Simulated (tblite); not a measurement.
C$_{4}$H$_{5}$FO$_{3}$Si: geometry relaxation

- system: C$_{4}$H$_{5}$FO$_{3}$Si
- method: GFN2-xTB geometry optimisation, gas phase (tblite 0.8.0)

It belongs to a series of runs on one base structure; here: H on C replaced by CHO.

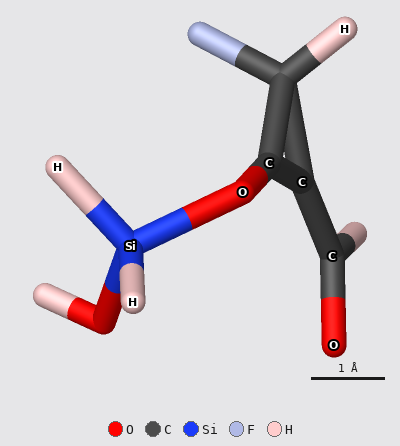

Fig. 1: The structure as given in the input (stick view, seen at a tilt). Bond lengths as drawn: C–C 1.34 to 1.49 Å, C–F 1.37 Å, C–H 1.07 to 1.09 Å, C–O 1.28 to 1.40 Å, H–O 0.98 Å, H–Si 1.47 to 1.48 Å and O–Si 1.71 to 1.74 Å.

## Key numbers

- outcome: converged
- total energy: −810.6381 eV
- hardware: 1 CPU thread, shared host
- wall time: 2 s
- peak memory: 0.18 GiB

## The input
```
{"job": {"kind": "relax", "xc": "GFN2-xTB", "basis": "xTB"}, "charge": 0, "multiplicity": 1}
O      1.809000    -2.310500     0.016200
C      2.278600    -1.143300    -0.208500
C      1.476400     0.015700     0.158800
C      0.316500     0.483100     0.649800
O     -0.944700     0.294600     1.219400
Si    -2.343600    -0.169800     0.292700
O     -1.811800    -1.300500    -0.878600
C      1.321800     1.499300     0.221300
F      1.021300     2.197900    -0.916900
H      3.259400    -1.010700    -0.624700
H     -3.383400    -0.782900     1.129900
H     -2.915500     1.044400    -0.319800
H     -1.948400    -0.878700    -1.748800
H      1.863800     2.061000     0.987100
```

The first line tells a small driver script what to run in tblite; the rest is the geometry in Å.

Launched with:
```bash
OMP_NUM_THREADS=1 python <driver script> task.json out
```

## What the program printed
```
step      E/eV     max force
  0    -809.25072    4.788
  1    -809.60540    4.818
  2    -809.85356    1.034
  3    -809.93815    0.826
  4    -810.00409    0.895
  5    -810.02476    0.791
  6    -810.05207    0.509
  7    -810.09608    0.806
  8    -810.12537    0.669
  9    -810.14557    0.411
 10    -810.15720    0.325
 11    -810.16625    0.277
 12    -810.17288    0.255
 13    -810.17687    0.172
 14    -810.17858    0.094
 15    -810.17957    0.091
 16    -810.18052    0.089
 17    -810.18141    0.078
 18    -810.18222    0.087
 19    -810.18310    0.102
 20    -810.18430    0.129
 21    -810.18596    0.168
 22    -810.18789    0.159
 23    -810.18969    0.103
 24    -810.19110    0.107
 25    -810.19223    0.088
 26    -810.19320    0.073
 27    -810.19400    0.067
 28    -810.19479    0.077
 29    -810.19570    0.095
 30    -810.19684    0.114
 31    -810.19824    0.115
 32    -810.19982    0.098
 33    -810.20142    0.085
 34    -810.20286    0.095
 35    -810.20400    0.095
 36    -810.20466    0.101
 37    -810.20527    0.126
 38    -810.20598    0.086
 39    -810.20741    0.104
 40    -810.20839    0.139
 41    -810.20976    0.141
 42    -810.21076    0.096
 43    -810.21163    0.060
 44    -810.21228    0.058
 45    -810.21281    0.069
 46    -810.21315    0.136
 47    -810.21350    0.045
 48    -810.21377    0.036
 49    -810.21401    0.041
 50    -810.21424    0.043
 51    -810.21450    0.046
 52    -810.21476    0.055
 53    -810.21510    0.063
 54    -810.21562    0.075
 55    -810.21631    0.076
 56    -810.21695    0.062
 57    -810.21745    0.062
 58    -810.21796    0.065
 59    -810.21878    0.087
 60    -810.22027    0.108
 61    -810.22229    0.215
 62    -810.21360    0.879
 63    -810.22477    0.130
 64    -810.22533    0.392
 65    -810.22738    0.178
 66    -810.22923    0.164
 67    -810.23090    0.256
 68    -810.23373    0.220
 69    -810.23734    0.172
 70    -810.23014    1.106
 71    -810.24106    0.217
 72    -810.24333    0.142
 73    -810.24003    0.963
 74    -810.24796    0.112
 75    -810.25043    0.096
 76    -810.24320    1.195
 77    -810.25451    0.130
 78    -810.25675    0.170
 79    -810.25428    1.086
 80    -810.26361    0.205
 81    -810.26696    0.196
 82    -810.26888    1.070
 83    -810.27887    0.244
 84    -810.28358    0.151
 85    -810.29051    0.656
 86    -810.30229    0.313
 87    -810.31098    0.431
 88    -810.32290    0.561
 89    -810.33859    0.866
 90    -810.34990    0.645
 91    -810.35407    0.570
 92    -810.37074    0.422
 93    -810.37882    0.408
 94    -810.40474    0.283
 95    -810.42350    0.564
 96    -810.44327    0.523
 97    -810.47158    0.384
 98    -810.49347    0.370
 99    -810.49852    0.354
100    -810.50794    0.237
101    -810.51930    0.250
102    -810.52844    0.460
103    -810.54297    0.430
104    -810.55783    0.387
105    -810.57432    0.292
106    -810.58583    0.485
107    -810.59658    0.266
108    -810.60348    0.296
109    -810.60981    0.357
110    -810.61429    0.176
111    -810.61620    0.207
112    -810.61797    0.158
113    -810.61996    0.124
114    -810.62194    0.122
115    -810.62366    0.110
116    -810.62518    0.083
117    -810.62608    0.064
118    -810.62657    0.043
119    -810.62686    0.037
120    -810.62705    0.037
121    -810.62720    0.036
122    -810.62734    0.034
123    -810.62749    0.030
124    -810.62765    0.043
125    -810.62779    0.047
126    -810.62791    0.039
127    -810.62802    0.026
128    -810.62814    0.030
129    -810.62830    0.044
130    -810.62851    0.061
131    -810.62875    0.064
132    -810.62896    0.048
133    -810.62910    0.044
134    -810.62922    0.043
135    -810.62937    0.040
136    -810.62959    0.033
137    -810.62983    0.032
138    -810.63003    0.030
139    -810.63018    0.024
140    -810.63029    0.024
141    -810.63036    0.023
142    -810.63042    0.028
143    -810.63048    0.034
144    -810.63056    0.037
145    -810.63069    0.033
146    -810.63086    0.035
147    -810.63102    0.041
148    -810.63113    0.041
149    -810.63120    0.038
150    -810.63125    0.034
151    -810.63133    0.030
152    -810.63143    0.030
153    -810.63159    0.035
154    -810.63187    0.052
155    -810.63233    0.069
156    -810.63291    0.075
157    -810.63365    0.063
158    -810.63416    0.094
159    -810.63321    0.111
160    -810.63471    0.039
161    -810.63488    0.052
162    -810.63521    0.070
163    -810.63546    0.041
164    -810.63577    0.047
165    -810.63644    0.054
166    -810.63668    0.057
167    -810.63678    0.124
168    -810.63720    0.044
169    -810.63735    0.033
170    -810.63747    0.022
171    -810.63755    0.021
172    -810.63761    0.019
173    -810.63774    0.024
174    -810.63789    0.021
175    -810.63799    0.024
176    -810.63806    0.023
177    -810.63811    0.015
178    -810.63814    0.008
```

## Trajectory as extended XYZ (Å, eV, eV/Å), 8 of the 179 frames kept, from step=0 to step=178
```
14
Properties=species:S:1:pos:R:3:forces:R:3 step=0 energy=-809.25072
O     1.8090   -2.3105    0.0162    1.8330   3.7930  -0.8620
C     2.2786   -1.1433   -0.2085   -3.0420  -3.3870   1.4820
C     1.4764    0.0157    0.1588   -0.5310  -0.5310  -0.0600
C     0.3165    0.4831    0.6498   -1.8130  -0.9610   0.9980
O    -0.9447    0.2946    1.2194    1.7900   0.1020  -2.3530
Si   -2.3436   -0.1698    0.2927    1.2140  -0.9950  -0.3960
O    -1.8118   -1.3005   -0.8786   -1.0320   2.4390   0.5760
C     1.3218    1.4993    0.2213   -0.3930  -0.3120   0.9040
F     1.0213    2.1979   -0.9169    0.3180   0.2380  -0.0050
H     3.2594   -1.0107   -0.6247    0.4290   0.2270  -0.2590
H    -3.3834   -0.7829    1.1299    0.6590   0.0640   0.0440
H    -2.9155    1.0444   -0.3198    0.3760  -0.1670   0.0230
H    -1.9484   -0.8787   -1.7488    0.3120  -0.8630   0.5110
H     1.8638    2.0610    0.9871   -0.1200   0.3540  -0.6030
14
Properties=species:S:1:pos:R:3:forces:R:3 step=25 energy=-810.19223
O     1.9297   -2.3252    0.0015    0.0030   0.0400   0.0180
C     2.2131   -1.1639   -0.1599    0.0270   0.0190   0.0000
C     1.4180   -0.0486    0.2675   -0.0320  -0.0220   0.0270
C     0.2669    0.4579    0.6951   -0.0020  -0.0370  -0.0800
O    -0.9691    0.3414    1.0296   -0.0080   0.0080  -0.0140
Si   -2.3476   -0.1129    0.2224    0.0420  -0.0070   0.0330
O    -2.0413   -1.2047   -0.9162   -0.0280  -0.0420  -0.0070
C     1.3097    1.4421    0.3175   -0.0770   0.0040   0.0090
F     1.1211    2.1180   -0.8800    0.0570   0.0560  -0.0250
H     3.1421   -0.8572   -0.6783    0.0120  -0.0180  -0.0140
H    -3.0609   -0.7947    1.2748   -0.0420  -0.0120   0.0430
H    -2.8921    1.1121   -0.3443   -0.0010   0.0460   0.0080
H    -1.9337   -1.0568   -1.8508    0.0280  -0.0020  -0.0150
H     1.8436    2.0919    0.9990    0.0210  -0.0320   0.0170
14
Properties=species:S:1:pos:R:3:forces:R:3 step=51 energy=-810.21450
O     1.9957   -2.3099    0.0387   -0.0080   0.0010  -0.0410
C     2.2563   -1.1517   -0.1775    0.0020   0.0050   0.0070
C     1.4240   -0.0429    0.1891   -0.0230  -0.0170   0.0030
C     0.2596    0.4578    0.5873   -0.0010  -0.0170   0.0280
O    -0.9816    0.3570    0.8953   -0.0080   0.0090   0.0080
Si   -2.4225   -0.1077    0.2184    0.0150  -0.0150  -0.0090
O    -2.2712   -1.2323   -0.9205   -0.0080  -0.0160  -0.0010
C     1.3341    1.4446    0.3259    0.0000  -0.0120  -0.0090
F     1.2341    2.2084   -0.8266    0.0350   0.0300  -0.0010
H     3.1923   -0.8504   -0.6867   -0.0070  -0.0010   0.0180
H    -3.0849   -0.7771    1.3140    0.0020   0.0110   0.0040
H    -2.9678    1.1382   -0.3055   -0.0050  -0.0020  -0.0060
H    -1.8214   -1.1529   -1.7580    0.0100   0.0010   0.0140
H     1.8525    2.0183    1.0840   -0.0050   0.0220  -0.0160
14
Properties=species:S:1:pos:R:3:forces:R:3 step=76 energy=-810.24320
O     1.6773   -2.1620   -0.7754    0.4670   1.0200   0.4120
C     2.1378   -1.1194   -0.3295   -0.2030  -0.8830  -0.1270
C     1.3526   -0.0085    0.1182    0.0060  -0.1160  -0.0600
C     0.1989    0.5679    0.4456    0.0040   0.1240  -0.0250
O    -1.0473    0.5798    0.7505    0.0430   0.0080  -0.0380
Si   -2.4712   -0.1147    0.2148    0.0890  -0.0710  -0.0340
O    -2.2204   -1.3573   -0.7775    0.3320   0.0360  -0.2050
C     1.3845    1.4615    0.3710   -0.0410   0.0590  -0.0310
F     1.4951    2.2715   -0.7511   -0.0210   0.0470   0.0830
H     3.2390   -0.9580   -0.1974   -0.4300  -0.1200  -0.2130
H    -3.0770   -0.6605    1.4145    0.0270   0.0590  -0.0050
H    -3.1013    1.0395   -0.4211    0.0100  -0.1310  -0.0060
H    -1.4178   -1.5119   -1.2904   -0.3110   0.0280   0.2260
H     1.8490    1.9717    1.2057    0.0280  -0.0610   0.0220
14
Properties=species:S:1:pos:R:3:forces:R:3 step=102 energy=-810.52844
O     0.9567   -1.9886   -0.8366    0.1560   0.2740   0.0870
C     1.7257   -1.0882   -0.5209   -0.3570  -0.2860   0.0490
C     1.2655    0.1832   -0.0880   -0.1130  -0.0880   0.0300
C     0.1679    0.8679    0.2437   -0.0350   0.1610   0.0060
O    -1.0984    0.9742    0.3577   -0.0140   0.0130  -0.0370
Si   -2.3106   -0.1992    0.1223   -0.0230   0.0210  -0.0530
O    -1.8235   -1.4554   -0.7338   -0.1070   0.0320   0.1350
C     1.4650    1.5280    0.5409   -0.0300  -0.0910   0.0710
F     1.8800    2.5989   -0.2204   -0.0380  -0.1460  -0.0360
H     2.8086   -1.2574   -0.4960    0.1250   0.0520  -0.1140
H    -2.6384   -0.4325    1.5309   -0.0010  -0.0780  -0.1670
H    -3.2893    0.4768   -0.7138    0.1050   0.0280   0.1130
H    -0.9464   -1.8655   -0.7628    0.2950   0.0670  -0.0220
H     1.8365    1.6573    1.5547    0.0380   0.0410  -0.0640
14
Properties=species:S:1:pos:R:3:forces:R:3 step=127 energy=-810.62802
O     0.9121   -2.0281   -0.8265   -0.0040   0.0150   0.0100
C     1.6499   -1.1111   -0.4896   -0.0090   0.0070  -0.0070
C     1.1773    0.1141    0.0321    0.0070   0.0040   0.0000
C     0.1159    0.8649    0.3522   -0.0060   0.0060   0.0020
O    -1.1407    1.0144    0.4601    0.0000  -0.0230   0.0130
Si   -2.3038   -0.2062    0.1070    0.0020   0.0110  -0.0180
O    -1.6595   -1.4081   -0.7042    0.0120  -0.0130   0.0060
C     1.4451    1.4955    0.5333    0.0060  -0.0020   0.0070
F     1.8387    2.4637   -0.3663    0.0020  -0.0120   0.0000
H     2.7412   -1.2119   -0.5792    0.0090   0.0120  -0.0090
H    -2.7327   -0.5547    1.4542   -0.0030   0.0020  -0.0100
H    -3.2201    0.5437   -0.7282   -0.0040   0.0110  -0.0010
H    -0.7110   -1.6973   -0.7657   -0.0110  -0.0110   0.0190
H     1.8870    1.7207    1.4987   -0.0010  -0.0060  -0.0100
14
Properties=species:S:1:pos:R:3:forces:R:3 step=153 energy=-810.63159
O     0.9208   -2.0280   -0.8211   -0.0170  -0.0150   0.0090
C     1.6568   -1.0960   -0.5252   -0.0020   0.0340  -0.0070
C     1.1879    0.1144    0.0325   -0.0030  -0.0070   0.0160
C     0.1236    0.8391    0.3998   -0.0080   0.0140  -0.0110
O    -1.1317    0.9694    0.5370   -0.0060   0.0240   0.0050
Si   -2.3094   -0.2036    0.0966   -0.0030   0.0000  -0.0030
O    -1.6532   -1.4565   -0.6216   -0.0040  -0.0250   0.0170
C     1.4450    1.4957    0.5402    0.0270  -0.0150  -0.0010
F     1.7880    2.4787   -0.3642   -0.0080   0.0030  -0.0010
H     2.7411   -1.1689   -0.6872    0.0340   0.0050   0.0030
H    -2.8662   -0.5070    1.4049   -0.0070   0.0010   0.0160
H    -3.1208    0.5730   -0.8212   -0.0080   0.0040  -0.0100
H    -0.7013   -1.7325   -0.6824    0.0090  -0.0020  -0.0280
H     1.9187    1.7219    1.4898   -0.0040  -0.0210  -0.0040
14
Properties=species:S:1:pos:R:3:forces:R:3 step=178 energy=-810.63814
O     0.9071   -1.9842   -0.9284    0.0000  -0.0040   0.0000
C     1.6400   -1.0514   -0.6260    0.0020   0.0020  -0.0040
C     1.1795    0.1205    0.0133   -0.0070   0.0030   0.0030
C     0.1222    0.8366    0.4164   -0.0020  -0.0010   0.0040
O    -1.1335    0.9739    0.5474   -0.0020  -0.0020  -0.0010
Si   -2.3033   -0.2021    0.0846   -0.0030   0.0020   0.0010
O    -1.6231   -1.5947   -0.2573    0.0000  -0.0020  -0.0040
C     1.4496    1.4737    0.5837    0.0050   0.0050  -0.0040
F     1.7954    2.5005   -0.2700    0.0020  -0.0010   0.0020
H     2.7159   -1.0899   -0.8507    0.0030  -0.0020   0.0000
H    -3.0589   -0.3020    1.3190    0.0020   0.0030  -0.0030
H    -2.9266    0.4677   -1.0464    0.0040  -0.0040   0.0040
H    -0.6942   -1.7927   -0.5494   -0.0010   0.0030   0.0020
H     1.9292    1.6434    1.5417   -0.0010  -0.0020   0.0000
```

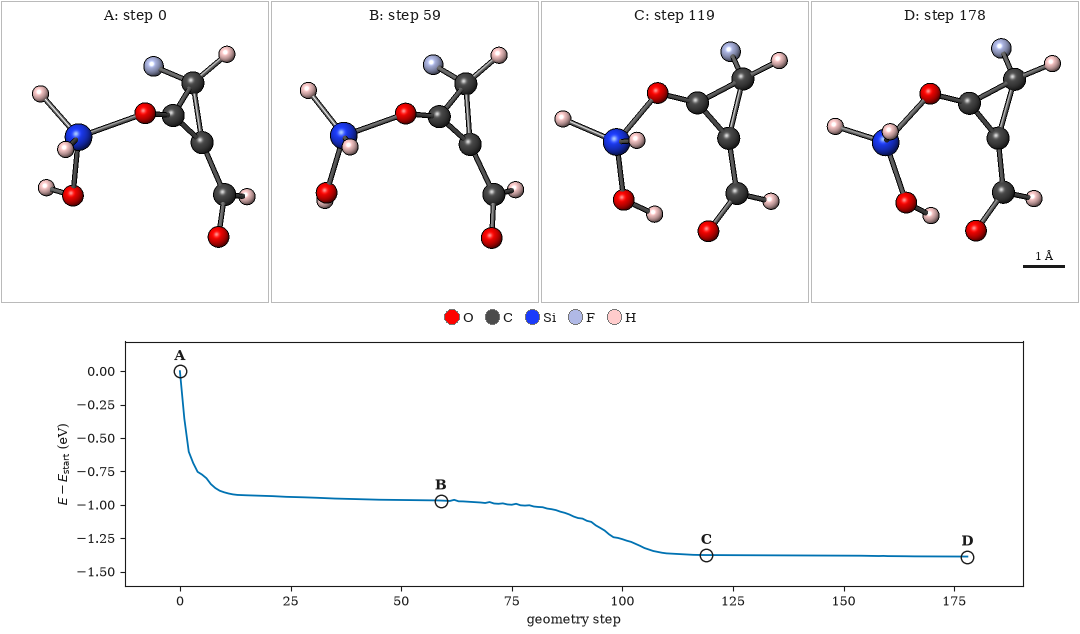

Fig. 2: Frames of the relaxation (ball-and-stick view, seen at a tilt) above the curves, on which the letters mark them (steps are counted from 0).

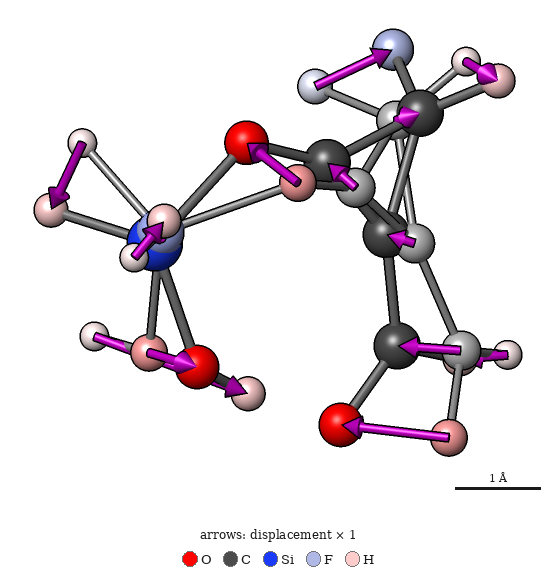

Fig. 3: Start (faint) and end (solid) with the displacements as pink arrows, at true length (ball-and-stick view, seen at a tilt). The two geometries are laid on each other by the best rigid fit. Over 178 geometry steps the energy falls by 1.387 eV. Largest force component: 3.8 eV/Å at the start, 0.007 eV/Å at the end. The atom that moves furthest after the best rigid fit is H13 (1.99 Å). Largest moves by element: H 1.99 Å, O 1.33 Å, F 1.02 Å, C 0.76 Å, Si 0.22 Å. Among the contacts that change: C4–O5 1.397 → 1.270 Å, Si6–O7 1.713 → 1.587 Å, O1–C2 1.278 → 1.224 Å, C2–C3 1.457 → 1.412 Å. Among the angles that change: Si6–O7–H13 106.3° → 129.7°, O5–Si6–H11 112.1° → 99.9°, H11–Si6–H12 107.8° → 118.0°. (Atoms are counted from 1 in the order of the input.)

Hardware: one thread of Arm Neoverse N1. The machine was shared with other jobs.
